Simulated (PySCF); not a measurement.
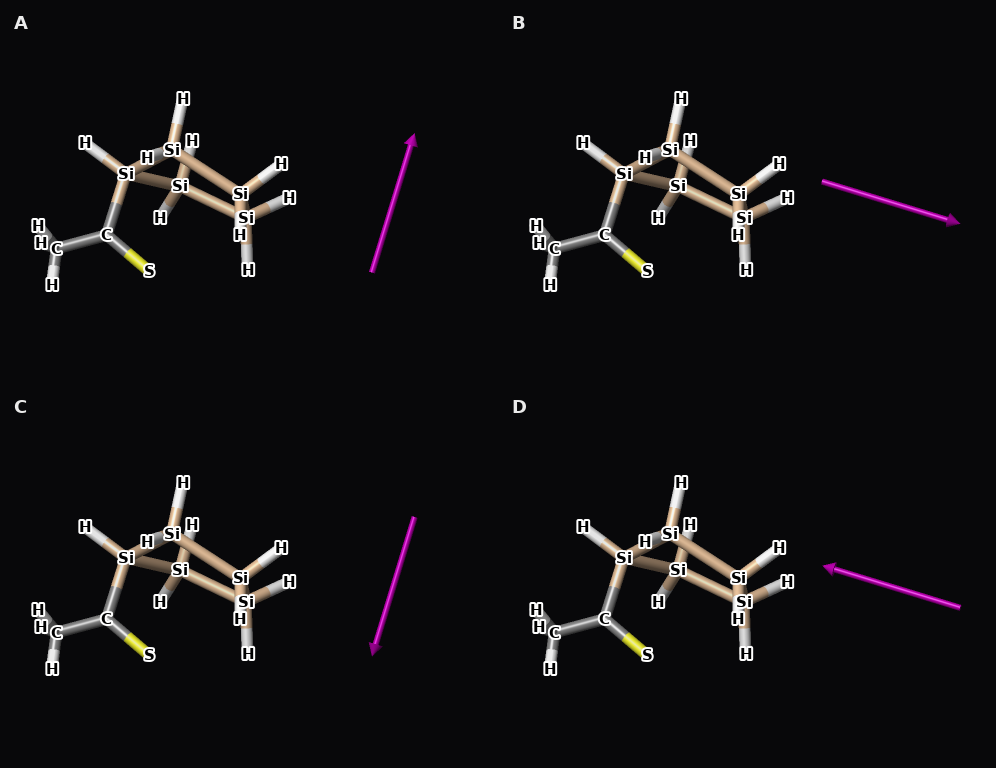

The same molecule four times, each with an arrow. The computed structure is the end point of a PBE0-D3(BJ)/def2-SVP optimisation. No frequency run is at hand to confirm it as a minimum. Properties computed with BHandHLYP/aug-pcX-1 (pcseg-1 on H) (def2-SVPD on Si) (def2-SVPD on S), gas phase (PySCF 2.14.0).

Which arrow points along the dipole moment, from the negative to the positive end?

D. The dipole moment is 2.42 D.

Time and hardware: the PySCF run behind this (20 atoms in its input) took 94 s on one thread of Intel Xeon at 2.5 GHz, with a peak memory of 1.3 GiB. The host was shared, so the time is rough.
